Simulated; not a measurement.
## Bands, cutoff and cost in G0W0 for GaN (honeycomb monolayer)

Wanted: a G0W0 gap for GaN (honeycomb monolayer) that is converged in bands and cutoff, or an estimate of the limit.

Main program and level: unnamed code; G0W0 on PBE, plane waves, PAW; PAW set soft_1.

## Step 1: The structure

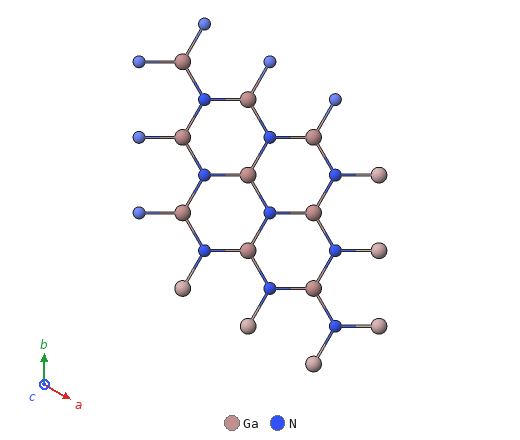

The starting structure, seen from above (gallium pink, nitrogen blue). 3×3×1 cells are drawn. Some periodic images of atoms are drawn too.

The cell holds 2 atoms: 1 Ga and 1 N. Cell: a = 3.207 Å, b = 3.207 Å, c = 23.200 Å, α = 90.0°, β = 90.0°, γ = 120.0°. Vacuum lies along c.

The structure was relaxed with PBE-D3(BJ). The runs that relaxed it are not among those shown. The Coulomb interaction is cut off across the vacuum.

## Step 2: 101 empty bands, screening to 36 eV

G0W0 replaces the xc potential by the self-energy, built once from these orbitals. Only a window of levels is corrected, while the sums run over the empty bands that the input names. This step takes PAW set soft_1 files.

The input, input.yaml:

```yaml
crystal:
  lattice:
    - [3.2065914218, 0.0, 0.0]
    - [-1.6032957109, 2.7769896309, 0.0]
    - [0.0, 0.0, 23.2]
  atoms:
    - { symbol: Ga, position: [0.3333333333, 0.6666666667, 0.5] }
    - { symbol: "N", position: [0.6666666667, 0.3333333333, 0.5] }
  periodic: [true, true, false]
kpoints:
  mp_grid: { grid: [6, 6, 1] }
hamiltonian:
  xc: pbe
  pseudopotentials: { kind: paw, paw: { folder: soft_1 } }
scf:
  occupations: { method: fixed }
gw:
  n_empty_bands: 101
  ecut_chi: 36
  qp_bands: [v2, c2]
  qp_kpoints: band_edges
  screening: { model: contour_deformation }
```

Command:

```bash
$ dft run input.yaml --threads 4 --pin off --max-ram 17510MiB --backend cpu --events-out ev --progress --plain --runs-dir out
```

Numbers of over 12 decimals in the logs are rounded to 6 here.

What it wrote:

```text
Engine: dft, aarch64-unknown-linux-gnu
Pseudopotentials: kind: paw
Pseudopotential: Ga, paw, valence charge 13, recommended cutoff 420 eV (normal), soft_1/Ga.paw
Pseudopotential: N, paw, valence charge 5, recommended cutoff 420 eV (normal), soft_1/N.paw
Functional definition: PBE
  parameter kappa = 0.804
  parameter beta = 0.066725
  exchange = pbe_x(kappa = kappa, mu = beta*pi^2/3)
  correlation = pbe_c(beta = beta)
Crystal: 2 atoms, lattice volume = 206.588 Å³
Basis set: ecut = 420 eV, 4085 PW (Γ)
Bands: 13, of which v1, the nominal top of the filled ones, is band 9 counted from 1 (8 counted from 0)
Symmetry: 12 space group operations
Space group: P-6m2 (ITA 187), of the structure as read, at distance tolerance 5.9e-5 Å
k-points: 7 of 36 (time reversal used)
Non-local potential: Ga, projectors of the file, l = 0: 2, l = 1: 2, l = 2: 3, l = 3: 1
Non-local potential: N, projectors of the file, l = 0: 2, l = 1: 2, l = 2: 1
PAW form: soft (Blöchl's): semilocal exchange-correlation on the pseudo side does not see the compensation charge
PAW one-centre angular grid: Ga, 590 points (default); XC on 64 Gauss nodes
PAW one-centre angular grid: N, 110 points (default); XC on 64 Gauss nodes
Initial density: superposition of atomic densities (neutral atoms: chi_scale 0, normalization atom)
Initial wavefunctions: pseudopotential atomic-orbital guess
Functional: x = pbe(κ = 0.804, μ = 0.219515), c = pbe(β = 0.066725)
SCF iter   1: F=—  HF=-4170.036658 eV  |F-HF|=—  |Δ(HF+E_count)|=         —  Δρ=6.18e-2  dr2=1.02e1  ethr=3.10e-3  ⟨swp⟩=6.1  Hψ=542  notcnv=0  defer=14
preconditioner: auto → none  [insulator: Δε(μ)=4.347 eV  Ē_g=16.966 eV  n_scr=12 (ndim 8)  ℏωp=11.0 eV  f_vac=0.785  ε∞_Penn≈1.4]
SCF iter   2: F=—  HF=-4168.226701 eV  |F-HF|=—  |Δ(HF+E_count)|=    1.81e0  Δρ=4.72e-2  dr2=3.99e0  ethr=3.10e-3  ⟨swp⟩=4.0  Hψ=294  notcnv=0  defer=13
SCF iter   3: F=—  HF=-4167.222530 eV  |F-HF|=—  |Δ(HF+E_count)|=    1.00e0  Δρ=9.66e-3  dr2=1.15e-1  ethr=3.10e-3  ⟨swp⟩=3.1  Hψ=251  notcnv=0  defer=14
SCF iter   4: F=—  HF=-4167.224257 eV  |F-HF|=—  |Δ(HF+E_count)|=   1.73e-3  Δρ=4.01e-3  dr2=3.05e-2  ethr=6.41e-4  ⟨swp⟩=3.0  Hψ=199  notcnv=0  defer=14
SCF iter   5: F=—  HF=-4167.209228 eV  |F-HF|=—  |Δ(HF+E_count)|=   1.50e-2  Δρ=1.29e-3  dr2=4.95e-3  ethr=1.70e-4  ⟨swp⟩=2.7  Hψ=197  notcnv=0  defer=14
SCF iter   6: F=—  HF=-4167.207856 eV  |F-HF|=—  |Δ(HF+E_count)|=   1.37e-3  Δρ=6.58e-4  dr2=1.07e-3  ethr=2.75e-5  ⟨swp⟩=2.0  Hψ=137  notcnv=0  defer=14
SCF iter   7: F=—  HF=-4167.207602 eV  |F-HF|=—  |Δ(HF+E_count)|=   2.54e-4  Δρ=1.91e-4  dr2=8.15e-5  ethr=5.95e-6  ⟨swp⟩=2.9  Hψ=154  notcnv=0  defer=14
SCF iter   8: F=—  HF=-4167.207584 eV  |F-HF|=—  |Δ(HF+E_count)|=   1.79e-5  Δρ=2.82e-5  dr2=1.49e-6  ethr=4.53e-7  ⟨swp⟩=2.6  Hψ=156  notcnv=0  defer=14
SCF iter   9: F=-4167.207584 eV  HF=-4167.207584 eV  |F-HF|=5.39e-8  |Δ(HF+E_count)|=   5.67e-7  Δρ=6.86e-6  dr2=5.56e-8  ethr=5.56e-10  ⟨swp⟩=8.9  Hψ=655  notcnv=0
SCF 1 converged in 9 iterations: F = -4167.207584 eV  dr2 = 5.56e-8
  greatest PAW one-centre occupation: 0.996 electrons in one spin orbital (limit 2), on the Ga atom at site 0 (counted from 0), in its partial waves of l = 2
NSCF: frozen V_eff on 7 k-points
G₀W₀ screening: q 1/7
[... further progress lines ...]
SCF converged after 9 iterations
Free energy (F): -4167.207584 eV
Harris-Foulkes:  -4167.207584 eV  (|F-HF|=5.39e-8)
Internal energy: -4167.207584 eV  (E = F + TS)
E sigma→0 (E₀):  -4167.207584 eV
Fermi energy:    -5.286996 eV
--- Per-component energies (eV) ---
  E_band       = -269.152825
  E_kinetic    = 238.457107
  E_local      = -18844.535126  (includes V_loc(G=0)·N_el)
  E_nonlocal   = -55.962790
  E_hartree    = 9477.171986
  E_xc         = -121.263730
  E_vxc        = -129.303266  (∫ρ·V_xc dr)
  E_paw        = -2122.358845  (= ΣΔE_a)
  E_vpaw       = -432.146819  (= ΣTr[D̂ρ^β])
  E_aug_tail   = 0.000674  (compensation charges beyond the density's cutoff)
  E_ewald      = 7261.283140
  E_smearing   = -0.000000  (= −TS)
  E_closure    = 0.000000  (closes the sum)
  Σ components = -4167.207584   (vs F -4167.207584, Δ=0.00e0)
--- Band table (eV; the first three rows and the last of 7) ---
  k-point 0: bands = [... 5 lower, -17.7424, -7.8717, -5.5715, -5.5715, -3.1022, -0.5199 (-0.5237°), -0.1317, 0.6290]
  k-point 1: bands = [... 5 lower, -17.5876, -7.4428, -7.4366, -6.0817, -1.8605, -0.1746 (-0.1760°), 0.5208, 1.0562]
  k-point 2: bands = [... 5 lower, -17.0615, -10.0520, -6.9669, -6.3721, -0.4695, 0.0060, 1.8255, 2.2727]
  k-point 6: bands = [... 5 lower, -16.2023, -10.8403, -9.5423, -5.2870, -0.2059, 2.1341, 3.5958, 4.0781]
  ° read free of the cell's end (the report's vacuum.weakly_bound_levels)
--- G₀W₀: contour deformation, 6 samples at zero and on the imaginary axis and 3 off it, 36 q-points, 101 empty bands' worth ---
  eigenvalues of the whole cell's RPA ε∞ on this k-mesh (on a slab, of 1 + 4πα/V) = 1.1018, 1.8373, 1.8373; static W/v taken at q = 0 is 0.706355
  bands read: the sum over 110 bands ends inside a degenerate multiplet in 1 slot, whose members it reads at an even weight; the widest, k=0: bands 110 to 111 (counted from 1) at 1/2 each
  gw.qp_kpoints: band_edges: 7 of 7 stored k-points solved, in 1 pass; an edge of the gap read off the rows below is read off those points alone
  `?` marks the rows in doubt; gw_qp.tsv's column doubts and the gw_qp event give each row's grounds
    ik  band        ε_KS         Σx   Σc(E_QP)       V_xc       Z   E_QP_lin       E_QP  E_QP is
     0     8     -5.5715   -24.4921     3.1620   -20.6687  0.7583    -6.2451    -6.2328  root
     0     9     -5.5715   -24.4921     3.1620   -20.6687  0.7583    -6.2451    -6.2328  root
     0    10     -3.1022    -8.5962    -2.7521   -12.4581  0.8075    -1.9560    -1.9924  root
     0    11     -0.5199    -2.1764    -1.3283    -4.0969  0.8656     0.0762     0.0723  root
     1     8     -7.4366   -23.2496     3.3011   -19.1080  0.7418    -8.3034    -8.2771  root
     1     9     -6.0817   -23.7879     3.2648   -19.8435  0.7536    -6.7749    -6.7612  root
     1    10     -1.8605    -7.9888    -2.5720   -11.6827  0.8035    -0.6992    -0.7385  root
     1    11     -0.1746    -3.1232    -1.6447    -5.5506  0.8468     0.6195     0.6081  root
     2     8     -6.9669   -22.6319     3.4741   -18.4752  0.7438    -7.6642    -7.6495  root
     2     9     -6.3721   -19.1473     3.3170   -14.9297  0.7341    -7.3025    -7.2727  root
     2    10     -0.4695    -7.7432    -3.0934   -12.1066  0.7933     0.8599     0.8006  root
     2    11      0.0060    -5.8367    -2.7388    -9.7643  0.7930     1.2435     1.1948  root
     3     8     -7.3635   -22.0913     3.5694   -17.8521  0.7394    -8.0479    -8.0332  root
     3     9     -5.6277   -20.4819     3.3048   -16.4098  0.7392    -6.4143    -6.3950  root
     3    10     -0.5095    -5.2782    -3.0008    -9.3603  0.7984     0.6097     0.5718  root
     3    11     -0.0201    -9.1554    -3.4618   -14.0518  0.7872     1.4965     1.4145  root
     4     8     -7.2091   -22.3245     3.4453   -18.1450  0.7413    -7.9612    -7.9433  root
     4     9     -6.6834   -18.7454     3.3632   -14.4402  0.7306    -7.6599    -7.6254  root
     4    10     -0.5207    -6.7731    -2.7639   -10.6783  0.7983     0.6658     0.6206  root
     4    11      0.1199    -5.3251    -2.4736    -8.9370  0.8010     1.2999     1.2582  root
     5     8     -8.2947   -21.2708     3.6895   -16.8234  0.7263    -9.0752    -9.0526  root
     5     9     -5.6765   -20.2898     3.2757   -16.2313  0.7394    -6.4796    -6.4594  root
     5    10     -0.2266    -5.6156    -3.0397    -9.8198  0.7921     0.9852     0.9379  root
     5    11      0.9469    -8.4489    -3.4971   -13.3892  0.7699     2.4945     2.3902  root ?
     6     8     -9.5423   -20.1225     4.0376   -15.2757  0.6995   -10.3836   -10.3515  root
     6     9     -5.2870   -21.1012     3.2892   -17.1124  0.7410    -6.0018    -5.9866  root
     6    10     -0.2059    -5.2416    -3.2507    -9.6645  0.7906     1.0140     0.9662  root
     6    11      2.1341    -9.4711    -4.1397   -15.2785  0.7459     4.0075     3.8016  root ?
```

Wall time 8.1 s (4 threads of Arm Neoverse V2, shared host); peak memory 0.72 GiB; 29 s of CPU time.

In the SCF lines HF is the Harris–Foulkes energy and dr2 the Hartree energy of the density residual, in eV; the loop may stop once dr2 is under the threshold and the program's other checks hold. Hψ counts applications of the Hamiltonian.

Numbers from this step:

| Property | Result |
| --- | --- |
| bands summed | 110 |
| plane waves in the screening matrix | 113 |
| q-points in the mesh | 36 |
| G0W0 gap on the mesh | 3.994 eV |
| k of the valence top | 0.3333, 0.3333, 0 |
| k of the conduction bottom | 0, 0, 0 |
| starting gap on the mesh | 2.185 eV |
| Z at the valence top | 0.7410 |
| Z at the conduction bottom | 0.8075 |
| least direct G0W0 gap on the computed points | 4.240 eV |

The gap on the mesh goes from 2.18 eV to 3.99 eV, a correction of +1.81 eV. Between the two edge states, bare exchange in place of the xc potential would open the gap by 7.85 eV, and correlation takes back 6.04 eV.

## Step 3: 245 empty bands, screening to 65 eV

Bands and screening cutoff are moved together, since each hides the error of the other.

Changes to input.yaml since step 2:

```diff
@@ -16,5 +16,6 @@
   occupations: { method: fixed }
+  convergence: { dr2_threshold: 1.0e-10 }
 gw:
-  n_empty_bands: 101
-  ecut_chi: 36
+  n_empty_bands: 245
+  ecut_chi: 65.0
   qp_bands: [v2, c2]
```

What it wrote:

```text
[...]
Crystal: 2 atoms, lattice volume = 206.588 Å³
Basis set: ecut = 420 eV, 4085 PW (Γ)
Bands: 13, of which v1, the nominal top of the filled ones, is band 9 counted from 1 (8 counted from 0)
[... 1 set-up line as in the run before ...]
[...]
k-points: 7 of 36 (time reversal used)
[...]
SCF iter   1: F=—  HF=-4170.036658 eV  |F-HF|=—  |Δ(HF+E_count)|=         —  Δρ=6.18e-2  dr2=1.02e1  ethr=3.10e-3  ⟨swp⟩=6.1  Hψ=542  notcnv=0  defer=14
[...]
SCF iter  11: F=-4167.207584 eV  HF=-4167.207584 eV  |F-HF|=6.00e-11  |Δ(HF+E_count)|=  7.42e-10  Δρ=2.09e-7  dr2=7.77e-11  ethr=1.00e-12  ⟨swp⟩=9.0  Hψ=626  notcnv=0
SCF 1 converged in 11 iterations: F = -4167.207584 eV  dr2 = 7.77e-11
[...]
NSCF: frozen V_eff on 7 k-points
G₀W₀ screening: q 1/7
[... further progress lines ...]
SCF converged after 11 iterations
Free energy (F): -4167.207584 eV
[...]
Internal energy: -4167.207584 eV  (E = F + TS)
E sigma→0 (E₀):  -4167.207584 eV
Fermi energy:    -5.287048 eV
[...]
--- Band table (eV; the first three rows and the last of 7) ---
  k-point 0: bands = [... 5 lower, -17.7423, -7.8718, -5.5716, -5.5716, -3.1024, -0.5201 (-0.5238°), -0.1319, 0.6289]
  k-point 1: bands = [... 5 lower, -17.5875, -7.4429, -7.4367, -6.0818, -1.8606, -0.1747 (-0.1761°), 0.5206, 1.0561]
  k-point 2: bands = [... 5 lower, -17.0615, -10.0521, -6.9670, -6.3722, -0.4696, 0.0059, 1.8253, 2.2726]
  k-point 6: bands = [... 5 lower, -16.2023, -10.8404, -9.5425, -5.2870, -0.2061, 2.1340, 3.5956, 4.0779]
  ° read free of the cell's end (the report's vacuum.weakly_bound_levels)
[...]
0     8     -5.5716   -24.4921     2.9801   -20.6688  0.7523    -6.4352    -6.4148  root
     0     9     -5.5716   -24.4921     2.9801   -20.6688  0.7523    -6.4352    -6.4148  root
     0    10     -3.1024    -8.5962    -2.8082   -12.4582  0.8033    -2.0179    -2.0486  root
     0    11     -0.5201    -2.1763    -1.3745    -4.0969  0.8656     0.0291     0.0260  root
     1     8     -7.4367   -23.2496     3.1584   -19.1080  0.7373    -8.4545    -8.4199  root
     1     9     -6.0818   -23.7879     3.0714   -19.8436  0.7484    -6.9776    -6.9546  root
     1    10     -1.8606    -7.9888    -2.6612   -11.6827  0.8003    -0.7969    -0.8279  root
     1    11     -0.1747    -3.1231    -1.7179    -5.5505  0.8458     0.5426     0.5347  root
[...]
5    11      0.9468    -8.4488    -3.6581   -13.3892  0.7668     2.2938     2.2292  root
     6     8     -9.5425   -20.1224     3.8321   -15.2756  0.6998   -10.6085   -10.5571  root
     6     9     -5.2870   -21.1011     3.1310   -17.1124  0.7339    -6.1680    -6.1447  root
     6    10     -0.2061    -5.2417    -3.4734    -9.6645  0.7885     0.7716     0.7434  root
     6    11      2.1340    -9.4711    -4.3544   -15.2785  0.7390     3.7297     3.5870  root ?
```

Elapsed: 30 s, on 4 threads; peak memory 1.5 GiB; 1.9 min of CPU time.

This step gave:

- bands summed: 254
- plane waves in the screening matrix: 235
- q-points in the mesh: 36
- G0W0 gap on the mesh: 4.096 eV
- k of the valence top: 0.3333, 0.3333, 0
- k of the conduction bottom: 0, 0, 0
- starting gap on the mesh: 2.185 eV
- Z at the valence top: 0.7339
- Z at the conduction bottom: 0.8033
- least direct G0W0 gap on the computed points: 4.366 eV

Against the run with 6×6×1 mesh, 101 empty bands, screening to 36 eV, PAW set soft_1 files, the gap moves by +0.10 eV.

## Step 4: Side by side

Times are wall times on 4 threads of Arm Neoverse V2, shared host, good to a factor of about two.

```csv
mesh,files,frequency,bands summed,cutoff (eV),start (eV),G0W0 (eV),time,host memory (GiB)
6×6×1,PAW set soft_1,contour deformation,110,36,2.185,3.994,8.1 s,0.72
6×6×1,PAW set soft_1,contour deformation,254,65,2.185,4.096,30 s,1.5
```

The parts of the quasiparticle energy at the two band edges (eV; QP = start + Σx + Σc − Vxc):

```csv
run,edge,start,Σx,Σc,Vxc,Z,QP
110 bands,valence top,-5.29,-21.10,3.29,-17.11,0.74,-5.99
110 bands,conduction bottom,-3.10,-8.60,-2.75,-12.46,0.81,-1.99
254 bands,valence top,-5.29,-21.10,3.13,-17.11,0.73,-6.14
254 bands,conduction bottom,-3.10,-8.60,-2.81,-12.46,0.80,-2.05
```

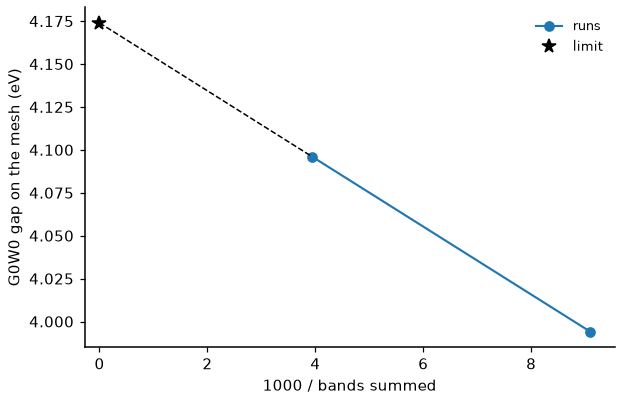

The gap against one over the number of bands; the dashed line carries the two highest rungs to the limit.

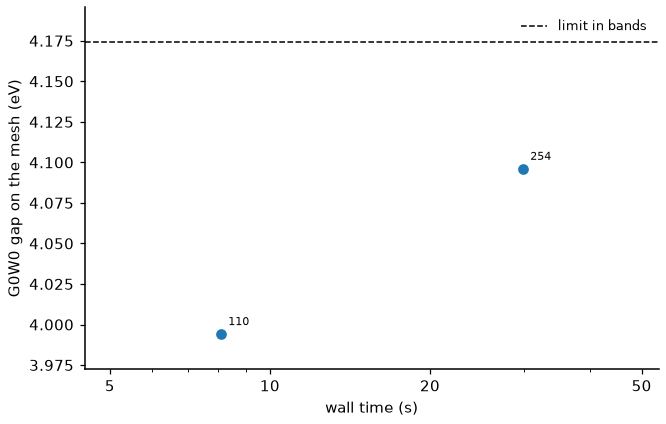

Result against wall time.

## Step 5: Outcome

```yaml
110_bands_36_ev: 3.994 eV
254_bands_65_ev: 4.096 eV
estimated_limit_in_bands_and_cutoff: 4.17 eV
mesh_and_start: 6×6×1, PBE
```

**Reading.** A line in one over the bands through the two rungs gives 4.17 eV, +0.08 eV from the top rung; with two points alone it is an unchecked estimate. The rungs stand 0.18 eV (110 bands) and 0.08 eV (254 bands) from it. From 110 to 254 bands the gap moves by +0.10 eV while the time grows 3.7-fold. Σc changes by −0.16 eV at the valence top and −0.06 eV at the conduction bottom, so the valence edge carries most of the change. The mesh in the plane is coarse for a sheet; gap and any exciton binding can still move on denser ones. The many-body steps are scalar-relativistic: spin-orbit coupling is not in them.

[Paths, hosts, dates, memory and timing lines, banners, echoed tables and standing remarks are left out of the program output.]

[Logs are printed without paths, hosts, clocks, repeated set-up lines and the standing remarks that a program may print on its own settings, such as how far it seeks lower states.]

[Runs of the session that timed out or met a known fault of the program may be left out.]

[Cells called generated may have been cut or substituted from an entry of the Crystallography Open Database or the Materials Project.]

[Hosts, paths, dates, database ids (printed as entryN), source tags and the programs' standing remarks are cut or masked in the printed files.]
